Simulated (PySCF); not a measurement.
# C₃H₈BF: core binding energies at several levels of theory

Aim: compute the core binding energies of C₃H₈BF (`BCCCF`) at several levels, and see how far they spread and what each costs.

Programs: PySCF 2.14.0, with density-fitted response routines of our own. Each step states its level of theory. These are calculated values for one molecule in the gas phase, unless marked as measured. Atoms count from 0, in the outputs and in this text.

## 1. Starting geometry

13 atoms, charge 0, multiplicity 1; geometry from: GFN2-xTB. The atoms were then displaced at random by about 0.01 Å, so the start is not that level's minimum.

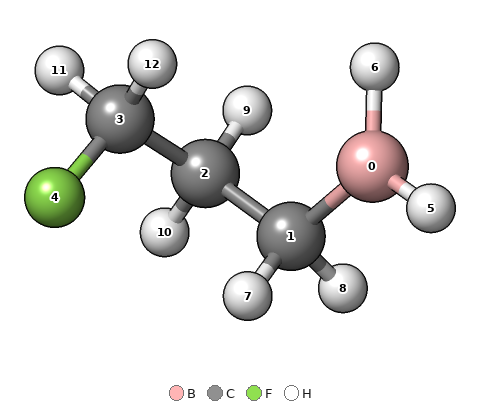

As it starts; boron pink, carbon grey, fluorine green, hydrogen white, atoms numbered.

## 2. Optimising the geometry at PBE0-D3(BJ)/def2-SVP

The job: settings as JSON, then the geometry in Å.

```
{"job": {"xc": "PBE0", "basis": "def2-SVP", "d3": "d3bj", "grid": 1, "shake": 0.01, "kind": "geom"}, "charge": 0, "multiplicity": 1}
B      1.729490     0.682520    -0.057130
C      0.832330    -0.588740     0.103950
C     -0.588440    -0.569140    -0.512830
C     -1.454230     0.388650     0.241020
F     -1.694650    -0.065150     1.521460
H      2.741910     0.767990     0.473720
H      1.371100     1.596700    -0.735240
H      0.764190    -0.841430     1.159840
H      1.397960    -1.411230    -0.313410
H     -0.528960    -0.250660    -1.536440
H     -1.017890    -1.569140    -0.459600
H     -2.471330     0.447540    -0.214020
H     -1.075670     1.395200     0.318350
```

Run with:

```sh
$ OMP_NUM_THREADS=1 python probes_run.py task.json out
```

This one command runs all jobs of the session in turn.

The log of the run:

```text
step   0  E = -243.33369536  max force = 0.040220
step   1  E = -243.33989398  max force = 0.010350
step   2  E = -243.34016642  max force = 0.001388
step   3  E = -243.34018915  max force = 0.000416
step   4  E = -243.34019862  max force = 0.000561
step   5  E = -243.34020504  max force = 0.001040
step   6  E = -243.34020709  max force = 0.000549
step   7  E = -243.34020988  max force = 0.000296
optimisation converged
```

Run time: 25 s. Hardware: 1 thread of Arm Neoverse V2, shared host; peak memory 0.45 GiB.

Relaxation path:

```
step  energy from step 0 (eV)  largest force component (eV/Å)
   0                   0.0000                          2.0682
   1                  -0.1687                          0.5322
   2                  -0.1761                          0.0714
   3                  -0.1767                          0.0214
   4                  -0.1770                          0.0288
   5                  -0.1771                          0.0535
   6                  -0.1772                          0.0282
   7                  -0.1773                          0.0152
```

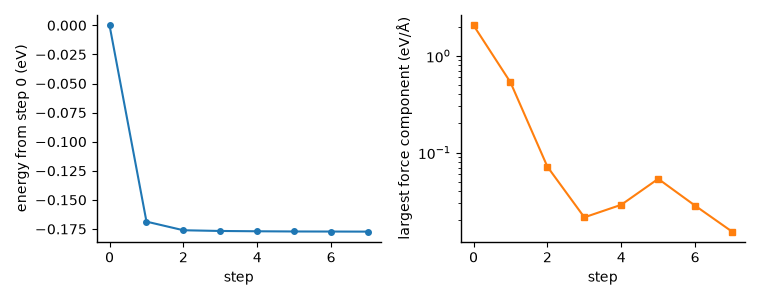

Energy and largest force along the relaxation.

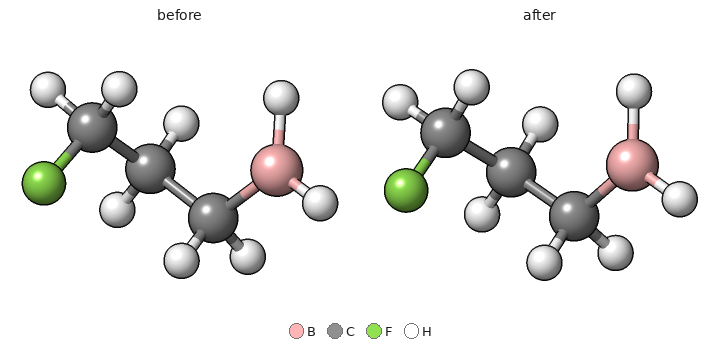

The geometry before (left) and after (right).

Close pairs (by a distance rule), those that changed most:

```
  bond  before (Å)  after (Å)  change (Å)
 B0–H5       1.146      1.211      +0.065
 C2–H9       1.074      1.104      +0.030
 C1–H8       1.082      1.111      +0.029
C3–H12       1.078      1.105      +0.027
 C1–C2       1.549      1.525      -0.024
 B0–H6       1.193      1.214      +0.020
 C1–H7       1.088      1.106      +0.018
 C2–C3       1.495      1.510      +0.015
```

The final coordinates are the input of the step that follows.

```
                         at the end point                value
  point group (found at 0.08 Å tolerance)                   C1
rotational constants (GHz, main isotopes)  8.745, 2.978, 2.766
                        dipole moment (D)                 1.56
```

## 3. Core-electron binding energies: SCAN, X2C

The job: settings as JSON, then the geometry in Å.

```
{"job": {"kind": "xps"}, "charge": 0, "multiplicity": 1}
B      1.650659     0.776754    -0.006021
C      0.843945    -0.547715     0.121422
C     -0.557911    -0.614574    -0.474508
C     -1.546309     0.248161     0.273883
F     -1.618040    -0.146014     1.591750
H      2.735636     0.867576     0.524026
H      1.250434     1.720808    -0.655099
H      0.823046    -0.850748     1.185130
H      1.508011    -1.311634    -0.336273
H     -0.547358    -0.280134    -1.526226
H     -0.934728    -1.651272    -0.478757
H     -2.555786     0.172397    -0.164850
H     -1.239049     1.309814     0.250720
```

With the program's defaults for keys left out, this is: delta-SCF UKS SCAN, pcX-2 on the ionised atom, pcseg-1 elsewhere, spin-free X2C.

The log of the run:

```text
ground state, core basis on atom 0 (B), 141 functions
  cycle   1  E = -243.72510230  |g| = 5.29e-01
  cycle   2  E = -243.66969132  |g| = 7.57e-01
  cycle   3  E = -243.78688960  |g| = 8.35e-02
  cycle   4  E = -243.78795494  |g| = 3.87e-02
  cycle   5  E = -243.78827796  |g| = 7.35e-03
  cycle   6  E = -243.78829102  |g| = 1.98e-03
  cycle   7  E = -243.78829134  |g| = 4.94e-04
  E(ground) = -243.79367562 Eh
hole in B 1s of atom 0
  cycle   1  E = -236.17169638  |g| = 1.15e+00
  cycle   2  E = -233.93025992  |g| = 2.03e+00
  cycle   3  E = -236.35031707  |g| = 7.18e-01
  cycle   4  E = -236.53766387  |g| = 2.30e-01
  cycle   5  E = -236.55728451  |g| = 1.67e-01
  cycle   6  E = -236.57238397  |g| = 4.39e-02
  cycle   7  E = -236.57328489  |g| = 2.71e-02
  cycle   8  E = -236.57369575  |g| = 1.26e-02
  cycle   9  E = -236.57373716  |g| = 1.25e-02
  cycle  10  E = -236.57385167  |g| = 3.12e-03
  cycle  11  E = -236.57385492  |g| = 2.69e-03
  cycle  12  E = -236.57386139  |g| = 5.52e-04
  cycle  13  E = -236.57386220  |g| = 2.85e-04
  E(ion) = -236.57922279 Eh   <S^2> = 0.8777   hole on atom = 1.000   binding energy = 196.315 eV
ground state, core basis on atom 1 (C), 141 functions
  cycle   1  E = -243.79658163  |g| = 5.67e-02
  cycle   2  E = -243.79656885  |g| = 1.48e-02
  cycle   3  E = -243.79655933  |g| = 1.60e-02
  cycle   4  E = -243.79662353  |g| = 1.31e-03
  cycle   5  E = -243.79662468  |g| = 3.89e-04
  E(ground) = -243.80069014 Eh
hole in C 1s of atom 1
  cycle   1  E = -232.56289186  |g| = 1.51e+00
  cycle   2  E = -231.96325484  |g| = 1.78e+00
  cycle   3  E = -233.08566265  |g| = 3.18e-01
  cycle   4  E = -233.12390947  |g| = 7.48e-02
  cycle   5  E = -233.12535593  |g| = 4.05e-02
  cycle   6  E = -233.12586937  |g| = 1.24e-02
  cycle   7  E = -233.12591463  |g| = 5.87e-03
  cycle   8  E = -233.12593107  |g| = 1.33e-03
  cycle   9  E = -233.12593246  |g| = 5.98e-04
  cycle  10  E = -233.12593355  |g| = 1.49e-04
  E(ion) = -233.12803989 Eh   <S^2> = 0.7669   hole on atom = 1.000   binding energy = 290.418 eV
ground state, core basis on atom 2 (C), 141 functions
  cycle   1  E = -243.79792830  |g| = 5.83e-02
  cycle   2  E = -243.79789166  |g| = 2.22e-02
  cycle   3  E = -243.79791813  |g| = 1.94e-02
  cycle   4  E = -243.79800947  |g| = 1.12e-03
  cycle   5  E = -243.79801083  |g| = 4.16e-04
  E(ground) = -243.80175930 Eh
hole in C 1s of atom 2
  cycle   1  E = -232.54656767  |g| = 1.51e+00
  cycle   2  E = -231.80777835  |g| = 1.88e+00
  cycle   3  E = -233.05478236  |g| = 3.74e-01
  cycle   4  E = -233.09092950  |g| = 2.34e-01
  cycle   5  E = -233.10733448  |g| = 5.47e-02
  cycle   6  E = -233.10831392  |g| = 9.92e-03
  cycle   7  E = -233.10835967  |g| = 5.48e-03
  cycle   8  E = -233.10837712  |g| = 1.69e-03
  cycle   9  E = -233.10837943  |g| = 8.76e-04
  cycle  10  E = -233.10837994  |g| = 3.21e-04
  E(ion) = -233.11077218 Eh   <S^2> = 0.7690   hole on atom = 1.000   binding energy = 290.917 eV
ground state, core basis on atom 3 (C), 141 functions
  cycle   1  E = -243.80095379  |g| = 5.84e-02
  cycle   2  E = -243.80092019  |g| = 2.26e-02
  cycle   3  E = -243.80092282  |g| = 2.30e-02
  cycle   4  E = -243.80102737  |g| = 3.67e-03
  cycle   5  E = -243.80102945  |g| = 4.97e-04
  E(ground) = -243.80453339 Eh
hole in C 1s of atom 3
  cycle   1  E = -232.48487437  |g| = 1.50e+00
  cycle   2  E = -229.43447210  |g| = 2.49e+00
  cycle   3  E = -229.62710798  |g| = 1.91e+00
  cycle   4  E = -232.90542413  |g| = 5.94e-01
  cycle   5  E = -233.02252790  |g| = 1.30e-01
  cycle   6  E = -233.03020504  |g| = 7.65e-02
  cycle   7  E = -233.03253774  |g| = 2.10e-02
  cycle   8  E = -233.03274643  |g| = 8.86e-03
  cycle   9  E = -233.03278707  |g| = 2.98e-03
  cycle  10  E = -233.03279197  |g| = 9.05e-04
  cycle  11  E = -233.03279217  |g| = 3.35e-04
  E(ion) = -233.03613847 Eh   <S^2> = 0.7710   hole on atom = 1.000   binding energy = 293.023 eV
ground state, core basis on atom 4 (F), 141 functions
  cycle   1  E = -243.84246878  |g| = 1.16e-01
  cycle   2  E = -243.84226887  |g| = 4.89e-02
  cycle   3  E = -243.84216294  |g| = 5.73e-02
  cycle   4  E = -243.84260376  |g| = 4.32e-03
  cycle   5  E = -243.84260763  |g| = 2.52e-04
  E(ground) = -243.84864288 Eh
hole in F 1s of atom 4
  cycle   1  E = -217.50691977  |g| = 2.58e+00
  cycle   2  E = -216.99563824  |g| = 2.31e+00
  cycle   3  E = -218.25361276  |g| = 5.35e-01
  cycle   4  E = -218.36006722  |g| = 2.65e-01
  cycle   5  E = -218.39253911  |g| = 5.26e-02
  cycle   6  E = -218.39362028  |g| = 1.71e-02
  cycle   7  E = -218.39377896  |g| = 4.49e-03
  cycle   8  E = -218.39378734  |g| = 1.60e-03
  cycle   9  E = -218.39378885  |g| = 4.16e-04
  E(ion) = -218.40541876 Eh   <S^2> = 0.7569   hole on atom = 1.000   binding energy = 692.345 eV
```

Wall time 25 s (1 thread of Arm Neoverse V2, shared host); peak memory 0.56 GiB.

The holes in one table. −ε is the ground-state orbital energy:

```
     hole  stands for                environment          ΔSCF (eV)  −ε (eV)   ⟨S²⟩
B1s on B0          B0     boron bonded to C, 2 H  196.32 (doubtful)    180.4  0.878
C1s on C1          C1        sp3 CH2 bonded to B             290.42    273.3  0.767
C1s on C2          C2                    sp3 CH2             290.92    273.8  0.769
C1s on C3          C3        sp3 CH2 bonded to F             293.02    275.6  0.771
F1s on F4          F4  fluorine on an sp3 carbon             692.35    666.2  0.757
```

Doubtful: the ion did not converge, its hole moved, or its ⟨S²⟩ is well above 0.75.

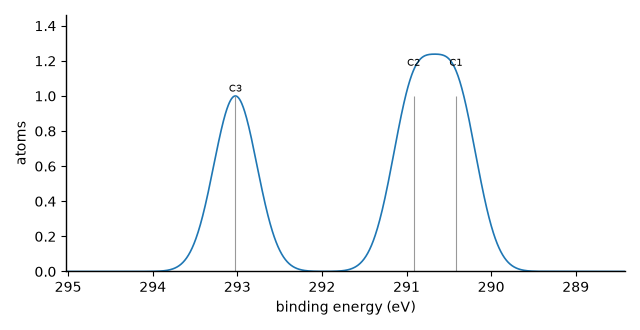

The C1s photoelectron lines, weighted by the number of atoms. Lines are broadened to a width of 0.60 eV (Gaussian).

## 4. Core-electron binding energies: B3LYP, X2C

Settings changed since step 3:

```diff
@@ -1,2 +1,2 @@
-{"job": {"kind": "xps"}, "charge": 0, "multiplicity": 1}
+{"job": {"kind": "xps", "xc": "B3LYP"}, "charge": 0, "multiplicity": 1}
 B      1.650659     0.776754    -0.006021
```

Method: delta-SCF UKS B3LYP, pcX-2 on the ionised atom, pcseg-1 elsewhere, spin-free X2C.

The log of the run:

```text
ground state, core basis on atom 0 (B), 141 functions
  cycle   1  E = -243.85738648  |g| = 4.88e-01
  cycle   2  E = -243.82501779  |g| = 6.66e-01
  cycle   3  E = -243.90682560  |g| = 5.81e-02
  cycle   4  E = -243.90730274  |g| = 2.94e-02
  cycle   5  E = -243.90750085  |g| = 5.06e-03
  cycle   6  E = -243.90750616  |g| = 1.26e-03
  cycle   7  E = -243.90750586  |g| = 1.60e-04
  E(ground) = -243.90723397 Eh
hole in B 1s of atom 0
  cycle   1  E = -236.27745279  |g| = 1.15e+00
  cycle   2  E = -234.21580345  |g| = 1.95e+00
  cycle   3  E = -236.48728339  |g| = 6.54e-01
  cycle   4  E = -236.65112859  |g| = 2.11e-01
  cycle   5  E = -236.67551929  |g| = 1.06e-01
  cycle   6  E = -236.67928569  |g| = 3.41e-02
  cycle   7  E = -236.67987025  |g| = 8.42e-03
  cycle   8  E = -236.67992012  |g| = 2.81e-03
  cycle   9  E = -236.67993243  |g| = 1.33e-03
  cycle  10  E = -236.67993704  |g| = 6.36e-04
  cycle  11  E = -236.67993844  |g| = 2.27e-04
  E(ion) = -236.67963660 Eh   <S^2> = 0.7726   hole on atom = 1.000   binding energy = 196.673 eV
ground state, core basis on atom 1 (C), 141 functions
  cycle   1  E = -243.91339603  |g| = 4.17e-02
  cycle   2  E = -243.91338095  |g| = 1.45e-02
  cycle   3  E = -243.91339205  |g| = 1.31e-02
  cycle   4  E = -243.91343319  |g| = 7.31e-04
  cycle   5  E = -243.91343428  |g| = 1.89e-04
  E(ground) = -243.91339712 Eh
hole in C 1s of atom 1
  cycle   1  E = -232.68360130  |g| = 1.52e+00
  cycle   2  E = -232.21359266  |g| = 1.70e+00
  cycle   3  E = -233.21162763  |g| = 2.57e-01
  cycle   4  E = -233.23768673  |g| = 4.43e-02
  cycle   5  E = -233.23842510  |g| = 1.73e-02
  cycle   6  E = -233.23854351  |g| = 3.87e-03
  cycle   7  E = -233.23854927  |g| = 2.00e-03
  cycle   8  E = -233.23855170  |g| = 7.86e-04
  cycle   9  E = -233.23855259  |g| = 1.80e-04
  E(ion) = -233.23839724 Eh   <S^2> = 0.7593   hole on atom = 1.000   binding energy = 290.482 eV
ground state, core basis on atom 2 (C), 141 functions
  cycle   1  E = -243.91429849  |g| = 4.24e-02
  cycle   2  E = -243.91428380  |g| = 1.62e-02
  cycle   3  E = -243.91430182  |g| = 1.34e-02
  cycle   4  E = -243.91434430  |g| = 1.29e-03
  cycle   5  E = -243.91434474  |g| = 1.95e-04
  E(ground) = -243.91429846 Eh
hole in C 1s of atom 2
  cycle   1  E = -232.66645528  |g| = 1.52e+00
  cycle   2  E = -232.10771830  |g| = 1.78e+00
  cycle   3  E = -233.18670530  |g| = 2.93e-01
  cycle   4  E = -233.21345212  |g| = 1.45e-01
  cycle   5  E = -233.21972292  |g| = 3.20e-02
  cycle   6  E = -233.22009078  |g| = 5.33e-03
  cycle   7  E = -233.22010545  |g| = 1.90e-03
  cycle   8  E = -233.22010930  |g| = 7.38e-04
  cycle   9  E = -233.22010971  |g| = 2.15e-04
  E(ion) = -233.22002485 Eh   <S^2> = 0.7599   hole on atom = 1.000   binding energy = 291.006 eV
ground state, core basis on atom 3 (C), 141 functions
  cycle   1  E = -243.91712788  |g| = 4.58e-02
  cycle   2  E = -243.91706022  |g| = 3.01e-02
  cycle   3  E = -243.91717024  |g| = 1.78e-02
  cycle   4  E = -243.91722356  |g| = 2.86e-03
  cycle   5  E = -243.91722512  |g| = 2.28e-04
  E(ground) = -243.91729413 Eh
hole in C 1s of atom 3
  cycle   1  E = -232.60352428  |g| = 1.51e+00
  cycle   2  E = -229.73840255  |g| = 2.47e+00
  cycle   3  E = -232.89487686  |g| = 7.50e-01
  cycle   4  E = -233.08794604  |g| = 3.93e-01
  cycle   5  E = -233.14152166  |g| = 1.01e-01
  cycle   6  E = -233.14493150  |g| = 2.64e-02
  cycle   7  E = -233.14531434  |g| = 5.65e-03
  cycle   8  E = -233.14533043  |g| = 2.24e-03
  cycle   9  E = -233.14533379  |g| = 7.10e-04
  cycle  10  E = -233.14533478  |g| = 2.42e-04
  E(ion) = -233.14535693 Eh   <S^2> = 0.7611   hole on atom = 1.000   binding energy = 293.119 eV
ground state, core basis on atom 4 (F), 141 functions
  cycle   1  E = -243.96512261  |g| = 8.25e-02
  cycle   2  E = -243.96493469  |g| = 4.82e-02
  cycle   3  E = -243.96505563  |g| = 3.86e-02
  cycle   4  E = -243.96526192  |g| = 7.53e-04
  cycle   5  E = -243.96526181  |g| = 2.56e-04
  E(ground) = -243.96518214 Eh
hole in F 1s of atom 4
  cycle   1  E = -217.63981485  |g| = 2.60e+00
  cycle   2  E = -217.62342406  |g| = 2.13e+00
  cycle   3  E = -218.50886167  |g| = 2.90e-01
  cycle   4  E = -218.52609453  |g| = 1.20e-01
  cycle   5  E = -218.53309971  |g| = 2.01e-02
  cycle   6  E = -218.53327131  |g| = 4.45e-03
  cycle   7  E = -218.53328105  |g| = 1.32e-03
  cycle   8  E = -218.53328191  |g| = 3.55e-04
  E(ion) = -218.53335246 Eh   <S^2> = 0.7547   hole on atom = 1.000   binding energy = 692.035 eV
```

Wall time 24 s (1 thread of Arm Neoverse V2, shared host); peak memory 0.54 GiB.

The holes in one table. −ε is the ground-state orbital energy:

```
     hole  stands for                environment  ΔSCF (eV)  −ε (eV)   ⟨S²⟩
B1s on B0          B0     boron bonded to C, 2 H     196.67    183.9  0.773
C1s on C1          C1        sp3 CH2 bonded to B     290.48    276.7  0.759
C1s on C2          C2                    sp3 CH2     291.01    277.2  0.760
C1s on C3          C3        sp3 CH2 bonded to F     293.12    279.0  0.761
F1s on F4          F4  fluorine on an sp3 carbon     692.04    671.7  0.755
```

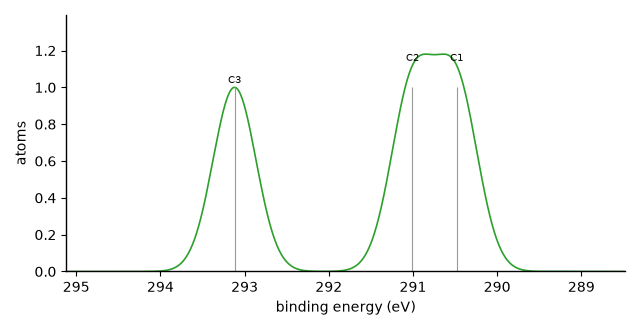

The C1s photoelectron lines, weighted by the number of atoms. Lines are broadened to a width of 0.60 eV (Gaussian).

## 5. Core holes by ΔSCF: PBE0, X2C

Settings changed since step 4:

```diff
@@ -1,2 +1,2 @@
-{"job": {"kind": "xps", "xc": "B3LYP"}, "charge": 0, "multiplicity": 1}
+{"job": {"kind": "xps", "xc": "PBE0"}, "charge": 0, "multiplicity": 1}
 B      1.650659     0.776754    -0.006021
```

Level: delta-SCF UKS PBE0, pcX-2 on the ionised atom, pcseg-1 elsewhere, spin-free X2C.

The log of the run:

```text
ground state, core basis on atom 0 (B), 141 functions
  cycle   1  E = -243.56936732  |g| = 4.46e-01
  cycle   2  E = -243.55141055  |g| = 5.71e-01
  cycle   3  E = -243.61023552  |g| = 4.92e-02
  cycle   4  E = -243.61057576  |g| = 2.43e-02
  cycle   5  E = -243.61071206  |g| = 4.27e-03
  cycle   6  E = -243.61071663  |g| = 9.45e-04
  cycle   7  E = -243.61071738  |g| = 1.25e-04
  E(ground) = -243.61052804 Eh
hole in B 1s of atom 0
  cycle   1  E = -236.00588978  |g| = 1.15e+00
  cycle   2  E = -234.09338250  |g| = 1.85e+00
  cycle   3  E = -236.21816918  |g| = 6.36e-01
  cycle   4  E = -236.37899647  |g| = 2.02e-01
  cycle   5  E = -236.40302979  |g| = 9.96e-02
  cycle   6  E = -236.40645123  |g| = 3.06e-02
  cycle   7  E = -236.40694004  |g| = 8.64e-03
  cycle   8  E = -236.40700637  |g| = 3.53e-03
  cycle   9  E = -236.40703220  |g| = 1.70e-03
  cycle  10  E = -236.40704345  |g| = 6.66e-04
  cycle  11  E = -236.40704481  |g| = 2.52e-04
  E(ion) = -236.40682769 Eh   <S^2> = 0.7853   hole on atom = 1.000   binding energy = 196.023 eV
ground state, core basis on atom 1 (C), 141 functions
  cycle   1  E = -243.61755967  |g| = 5.76e-02
  cycle   2  E = -243.61755662  |g| = 1.16e-02
  cycle   3  E = -243.61755076  |g| = 1.24e-02
  cycle   4  E = -243.61758844  |g| = 4.85e-04
  cycle   5  E = -243.61758858  |g| = 1.70e-04
  E(ground) = -243.61758620 Eh
hole in C 1s of atom 1
  cycle   1  E = -232.40752546  |g| = 1.52e+00
  cycle   2  E = -232.06529264  |g| = 1.59e+00
  cycle   3  E = -232.93684025  |g| = 2.46e-01
  cycle   4  E = -232.96105311  |g| = 3.79e-02
  cycle   5  E = -232.96163159  |g| = 1.32e-02
  cycle   6  E = -232.96170839  |g| = 3.18e-03
  cycle   7  E = -232.96171494  |g| = 1.65e-03
  cycle   8  E = -232.96171624  |g| = 9.26e-04
  cycle   9  E = -232.96171742  |g| = 1.91e-04
  E(ion) = -232.96157622 Eh   <S^2> = 0.7623   hole on atom = 1.000   binding energy = 289.965 eV
ground state, core basis on atom 2 (C), 141 functions
  cycle   1  E = -243.61879411  |g| = 5.85e-02
  cycle   2  E = -243.61878952  |g| = 1.51e-02
  cycle   3  E = -243.61879539  |g| = 1.42e-02
  cycle   4  E = -243.61884284  |g| = 1.13e-03
  cycle   5  E = -243.61884237  |g| = 1.55e-04
  E(ground) = -243.61881534 Eh
hole in C 1s of atom 2
  cycle   1  E = -232.39194018  |g| = 1.52e+00
  cycle   2  E = -231.97472856  |g| = 1.65e+00
  cycle   3  E = -232.91356062  |g| = 2.79e-01
  cycle   4  E = -232.93953636  |g| = 1.21e-01
  cycle   5  E = -232.94398878  |g| = 2.81e-02
  cycle   6  E = -232.94427723  |g| = 4.66e-03
  cycle   7  E = -232.94429112  |g| = 1.92e-03
  cycle   8  E = -232.94429569  |g| = 7.94e-04
  cycle   9  E = -232.94429609  |g| = 2.04e-04
  E(ion) = -232.94422117 Eh   <S^2> = 0.7631   hole on atom = 1.000   binding energy = 290.471 eV
ground state, core basis on atom 3 (C), 141 functions
  cycle   1  E = -243.62152993  |g| = 6.06e-02
  cycle   2  E = -243.62150280  |g| = 2.51e-02
  cycle   3  E = -243.62154386  |g| = 2.10e-02
  cycle   4  E = -243.62162305  |g| = 2.44e-03
  cycle   5  E = -243.62162393  |g| = 2.09e-04
  E(ground) = -243.62175260 Eh
hole in C 1s of atom 3
  cycle   1  E = -232.33038044  |g| = 1.51e+00
  cycle   2  E = -230.93345584  |g| = 2.08e+00
  cycle   3  E = -232.77148215  |g| = 4.56e-01
  cycle   4  E = -232.85211892  |g| = 2.32e-01
  cycle   5  E = -232.86855271  |g| = 7.86e-02
  cycle   6  E = -232.87066433  |g| = 1.51e-02
  cycle   7  E = -232.87079393  |g| = 5.34e-03
  cycle   8  E = -232.87082104  |g| = 2.58e-03
  cycle   9  E = -232.87082775  |g| = 1.15e-03
  cycle  10  E = -232.87082875  |g| = 2.51e-04
  E(ion) = -232.87091062 Eh   <S^2> = 0.7649   hole on atom = 1.000   binding energy = 292.545 eV
ground state, core basis on atom 4 (F), 141 functions
  cycle   1  E = -243.66927103  |g| = 1.10e-01
  cycle   2  E = -243.66911972  |g| = 4.58e-02
  cycle   3  E = -243.66912801  |g| = 4.60e-02
  cycle   4  E = -243.66942892  |g| = 1.07e-03
  cycle   5  E = -243.66942893  |g| = 3.37e-04
  E(ground) = -243.66945011 Eh
hole in F 1s of atom 4
  cycle   1  E = -217.36282273  |g| = 2.59e+00
  cycle   2  E = -217.45116438  |g| = 2.01e+00
  cycle   3  E = -218.24075116  |g| = 2.59e-01
  cycle   4  E = -218.25505801  |g| = 9.41e-02
  cycle   5  E = -218.25932143  |g| = 1.67e-02
  cycle   6  E = -218.25944201  |g| = 3.41e-03
  cycle   7  E = -218.25944730  |g| = 1.11e-03
  cycle   8  E = -218.25944717  |g| = 3.65e-04
  E(ion) = -218.25956982 Eh   <S^2> = 0.7554   hole on atom = 1.000   binding energy = 691.438 eV
```

It took 24 s on 1 thread of Arm Neoverse V2, shared host; peak memory 0.54 GiB.

The holes in one table. −ε is the ground-state orbital energy:

```
     hole  stands for                environment  ΔSCF (eV)  −ε (eV)   ⟨S²⟩
B1s on B0          B0     boron bonded to C, 2 H     196.02    184.8  0.785
C1s on C1          C1        sp3 CH2 bonded to B     289.96    278.1  0.762
C1s on C2          C2                    sp3 CH2     290.47    278.5  0.763
C1s on C3          C3        sp3 CH2 bonded to F     292.55    280.3  0.765
F1s on F4          F4  fluorine on an sp3 carbon     691.44    674.1  0.755
```

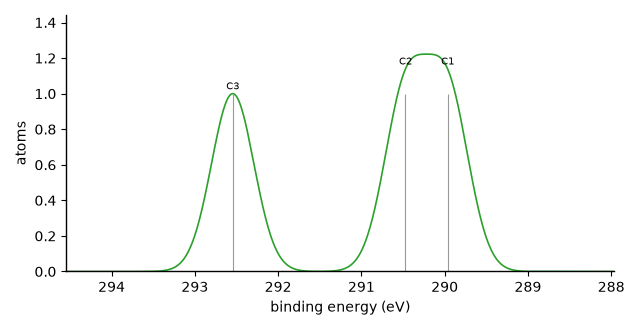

The C1s photoelectron lines, weighted by the number of atoms. Lines are broadened to a width of 0.60 eV (Gaussian).

(Continued in part 2 of 3.)
